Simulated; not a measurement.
# AlFH6OSi: the cost of one run

All numbers below are computed with an electronic-structure code (RKS PBE0/def2-SVP).

1 further run of the same task is left out (it didn't finish).

### 1 Starting point

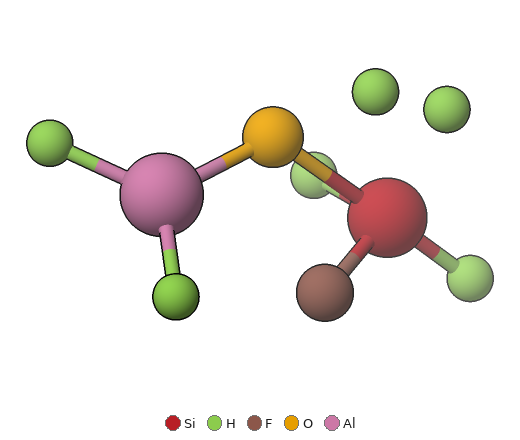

The starting structure, seen from a chosen angle (silicon red, hydrogen green, fluorine brown, oxygen amber, aluminium pink).

As a file:

```xyz
10

Si    0.0000    0.0000    0.0000
H     0.0000    0.0000    1.8100
H     1.3768    0.0000   -0.4862
H    -0.6877    1.1914   -0.4862
F    -0.7489   -1.2974   -0.5295
O    -1.8790    0.0000    0.6243
Al   -3.1927   -0.9643   -0.0916
H    -2.9236   -2.4314   -0.5488
H    -4.6133   -0.3425   -0.2619
H    -0.9605    0.0000    1.7351
```

### 2 A restrained relaxation towards end A

Springs on the bonds that form and break draw the guess towards this end; the thresholds are loose.

input.yaml reads:

```yaml
crystal:
  periodic: [false, false, false]
  atoms:
    - { symbol: Si, position_ang: [0.0, 0.0, 0.0] }
    - { symbol: H, position_ang: [0.0, 0.0, 1.81] }
    - { symbol: H, position_ang: [1.3768, 0.0, -0.4862] }
    - { symbol: H, position_ang: [-0.6877, 1.1914, -0.4862] }
    - { symbol: F, position_ang: [-0.7489, -1.2974, -0.5295] }
    - { symbol: O, position_ang: [-1.879, 0.0, 0.6243] }
    - { symbol: Al, position_ang: [-3.1927, -0.9643, -0.0916] }
    - { symbol: H, position_ang: [-2.9236, -2.4314, -0.5488] }
    - { symbol: H, position_ang: [-4.6133, -0.3425, -0.2619] }
    - { symbol: H, position_ang: [-0.9605, 0.0, 1.7351] }
basis:
  gaussian: { orbitals: def2-SVP }
hamiltonian:
  xc: pbe0
relax:
  f_tol: 0.15
  max_steps: 25
  restrain:
    - { distance: [0, 5], at: 2.88, k: 30.0 }
    - { distance: [9, 1], at: 1.86, k: 30.0 }
    - { distance: [0, 1], at: 1.46, k: 30.0 }
    - { distance: [9, 5], at: 1.01, k: 30.0 }
```

Command:

```bash
dft run input.yaml --threads 2 --pin off --max-ram 3072MiB --backend cpu --events-out ev --progress --plain --runs-dir out
```

**Question.** How long does this run take on 2 threads of Arm Neoverse V2, shared host, and how much memory does it need?

About 30 s, with a peak of 0.19 GiB.
